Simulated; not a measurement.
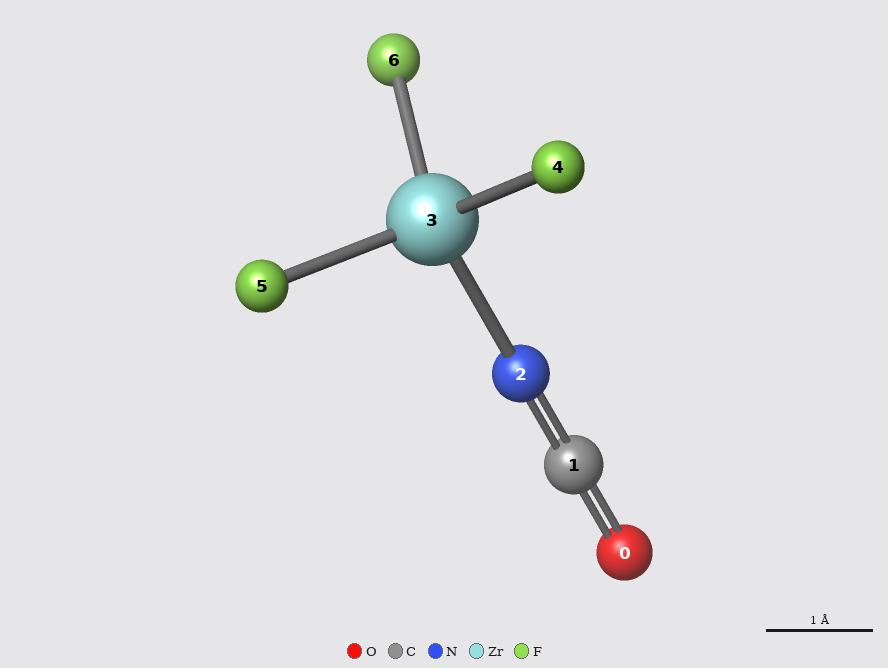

The structure as it stands in the input. Atoms are numbered from 0, in the order of the input.

The calculation was set up as follows.

```yaml
crystal:
  periodic: [false, false, false]
  atoms:
    - {symbol: O, position_ang: [1.742874, -2.163635, 1.755073]}
    - {symbol: C, position_ang: [1.127330, -1.397634, 1.136908]}
    - {symbol: N, position_ang: [0.488772, -0.602901, 0.495703]}
    - {symbol: Zr, position_ang: [-0.585966, 0.727141, -0.590340]}
    - {symbol: F, position_ang: [0.580139, 1.972894, -1.408383]}
    - {symbol: F, position_ang: [-1.790384, 1.649529, 0.540801]}
    - {symbol: F, position_ang: [-1.562755, -0.185394, -1.929762]}
basis:
  gaussian: {orbitals: def2-SVP}
hamiltonian: {xc: {name: PBE}, dispersion: d3bj}
md: {timestep: 2 fs, n_steps: 30, ensemble: nvt_langevin, temperature: 700, initial_velocities: maxwell_boltzmann, friction: 0.01, seed: 126}
```

It was started with:

```sh
dft run in.yaml --threads 4 --pin off --events-out ev --progress --plain --max-ram 10444MiB
```

Result (its end):

```
mean field -13991.66653071 eV, -514.1842611113 hartree, gradient 1.4e-5 eV, S^2 0.000000; 1 other end points of the search recorded, 0 dependent functions left out
the calculation of the forces begins
reference -13991.66660497 eV, -514.1842638404 hartree; 30, 30 occupied and 85, 85 virtual orbitals, 1195 factors
md step    30: t =    60.00 fs  T =   379.6 K  F+E_penalty+E_count = -13991.80220908 eV  E_kin = 0.343473 eV  (30 SCF iters)
Total energy: -13991.80228334 eV, -514.1892499286 hartree
Atom 0 at     1.792887    -1.998416     1.860383 Å, force    -1.509486     0.841511    -1.054573 eV/Å
Atom 1 at     1.159212    -1.280664     1.139973 Å, force     1.846288    -0.027592     0.420477 eV/Å
Atom 2 at     0.711789    -0.436658     0.353101 Å, force     1.011128    -1.981767     2.031348 eV/Å
Atom 3 at    -0.602382     0.710527    -0.540700 Å, force    -2.068045    -0.545538    -1.773114 eV/Å
Atom 4 at     0.351689     2.064234    -1.399679 Å, force     0.708677     0.840877    -0.720232 eV/Å
Atom 5 at    -1.974369     1.631889     0.370323 Å, force    -0.442078     0.239882     0.745462 eV/Å
Atom 6 at    -1.545642    -0.537079    -1.703308 Å, force     0.453516     0.632627     0.350632 eV/Å
Dipole moment:     0.050894     0.043273     0.118254 e Å
```

The run converged.

Time and hardware: a run of the calculation behind this (7 atoms in its input) took 1.9 min on 4 threads of AMD EPYC. The host was shared, so the time is rough. The program was a development build.
